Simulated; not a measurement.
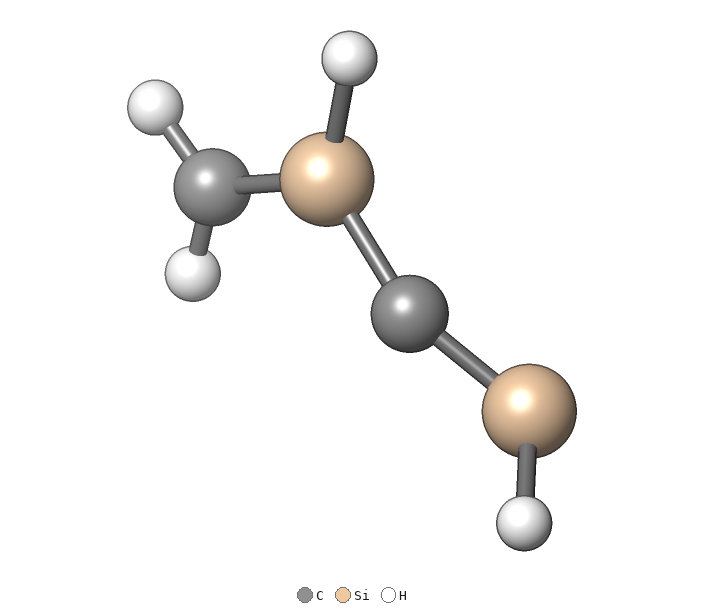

A ball-and-stick model of a molecule.

The computed structure is the end point of a PBE0-D4/def2-TZVP optimisation. No frequency run is at hand to confirm it as a minimum.

Identify the structure.

The molecule is C2H4Si2. This geometry has C1 symmetry. Coordination: 1 C trigonal planar; 1 Si trigonal planar; 1 C bent; 1 Si bent.

The PBE0-D4/def2-TZVP run behind this (8 atoms in its input) took 1.9 min of wall time on 2 threads of AMD EPYC 7571. The host was shared with other jobs. The program was a development build.
